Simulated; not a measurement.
# Al₃In₅As₈: an alloy's bands

An alloy of AlAs and InAs with 62.5 % of InAs (Al₃In₅As₈, 16 atoms in one periodic arrangement; its atoms are relaxed, its cell lies between those of the end members). It has the zinc-blende structure. The map gives the weight that the alloy's states hold at each wave vector k of the two-atom cell. For this picture levels are drawn 200 meV wide (full width at half height); bright means much weight. Computed with LDA (a plane-wave cutoff of 420 eV and 4 × 4 × 4 k-points). Zero is the highest filled state on the path.

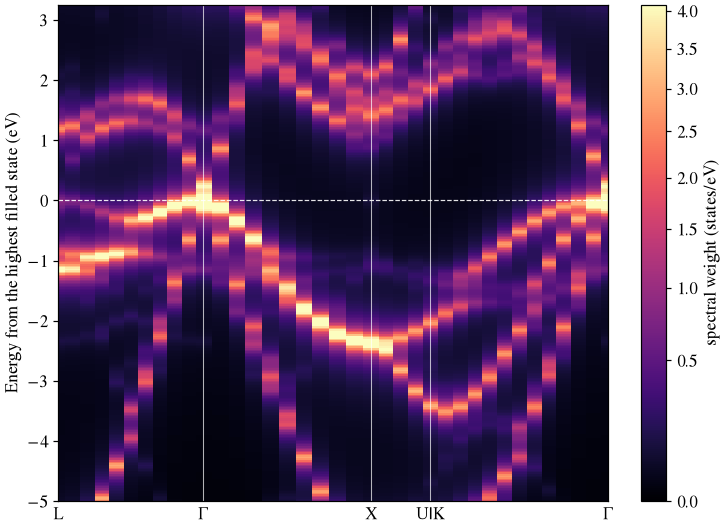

Listed are the band edges at the labelled points, among levels that hold over a fifth of a state. Levels within 0.08 eV are counted together, so the share can exceed one. Of the labelled points, Γ has the lowest empty level, at 0.25 eV.

```
point  highest filled level (eV)  small-cell states held  lowest empty level (eV)  small-cell states held 
    L                      −0.85                    0.47                     1.19                     0.81
    Γ                       0.00                    1.70                     0.25                     0.97
    X                      −2.30                    0.96                     1.40                     0.57
    U                      −2.03                    0.86                     1.84                     0.66
    K                      −2.03                    0.86                     1.84                     0.66
```

One arrangement and one direction of each kind are shown; averaging over many would merge split levels into broadened bands. The functional's gaps are too small as a rule. The run has no spin–orbit coupling, which matters for As and In.

The run (SCF, states at listed k-points and DOS, LDA, Al3In5As8, 16 atoms, k-mesh 4×4×4, cutoff 420 eV) took 86 s on 4 threads of Arm Neoverse V2, shared host.
